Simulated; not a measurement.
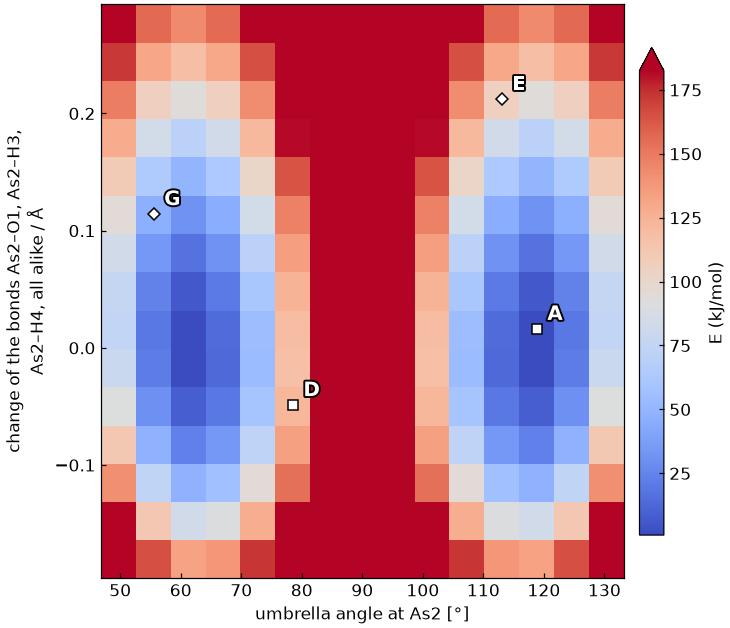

AsH2O, SMILES [O-][AsH2], charge −1. 
- First axis: umbrella angle at As2 (between each of its bonds and their common axis; 90 is planar). Second axis: change of the bonds As2–O1, As2–H3, As2–H4, all alike.
- Nothing is relaxed (all other coordinates rigid).
- The grid has 15 × 15 points; 120 points were computed and 105 follow by symmetry.
- Points are written as (first, second).
- Energies are in kJ/mol, from the relaxed molecule at the same level.
- Energies and slopes of some neighbouring points disagree (a jump in structure or state, or too coarse a mesh).
- Computed with RKS B3LYP-D4/def2-TZVPD.

In the figure: one coloured cell a grid point, one colour for all values above the top of the scale, lettered points.

> Is D the lowest point of the computed grid?

No. D lies 121 kJ/mol above the lowest grid point, which is at (61.2°, 0.016 Å).

> Rank the lettered points by energy, lowest first.

A (0.8 kJ/mol), G (47 kJ/mol), E (106 kJ/mol), D (122 kJ/mol).

The run behind this (4 atoms in its input) took 11 min (wall time) on one thread of Arm Neoverse N1. Command: `dft run input.yaml --threads 1 --pin off --max-ram 2560MiB --backend cpu --events-out ev --progress --plain --runs-dir out`. The host was shared with other jobs. The program was a development build.
